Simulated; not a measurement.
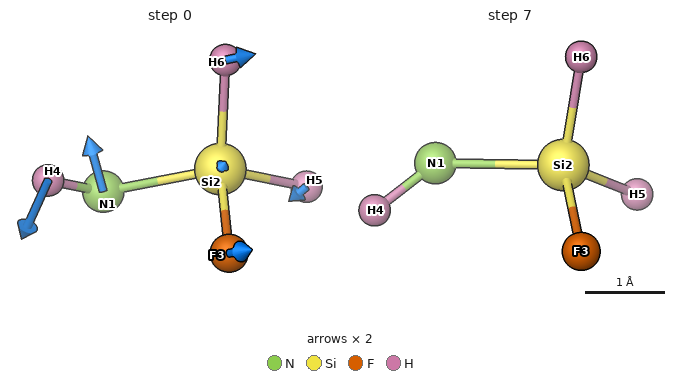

The structure of SiNH3F (multiplicity 2) before (left) and after (right) a relaxation, at one scale. The blue arrows give the displacements, magnified 2 times.

A ball-and-stick model, seen from a free direction.

The run was meant to prepare an end point of a later path (torsion) calculation, from a guessed geometry; whether the relaxed structure still is that end point isn't judged here.

Computed with UKS r2SCAN-D4/6-31G. (collinear spin; force threshold 0.015 eV/Å; at most 40 steps)

Summarise the run.

Answer. The atom that moves furthest after the best rigid fit is H4 (0.51 Å). By element the largest moves are H 0.51 Å, N 0.38 Å, F 0.23 Å, Si 0.09 Å. Among the contacts that change: Si2–F3 1.587 → 1.705 Å, N1–Si2 1.698 → 1.790 Å, N1–H4 0.989 → 1.029 Å. Bond angles that change, for instance: Si2–N1–H4 107.1° → 123.8°, N1–Si2–F3 105.9° → 116.1°, N1–Si2–H6 111.0° → 105.9°. Among other motions, groups turn about N1–Si2 by about 60°. Over 7 geometry steps the energy falls by 73.5 kJ/mol. Largest force component: 4.7 eV/Å at the start, 0.0021 eV/Å at the end.

The r2SCAN-D4/6-31G relaxation behind this (6 atoms in its input) took 24 s of wall time on one thread of Arm Neoverse V2. Command: `dft run input.yaml --threads 1 --pin off --max-ram 2048MiB --backend cpu --events-out ev --progress --plain --runs-dir out`. The host was shared with other jobs. The program was a development build.
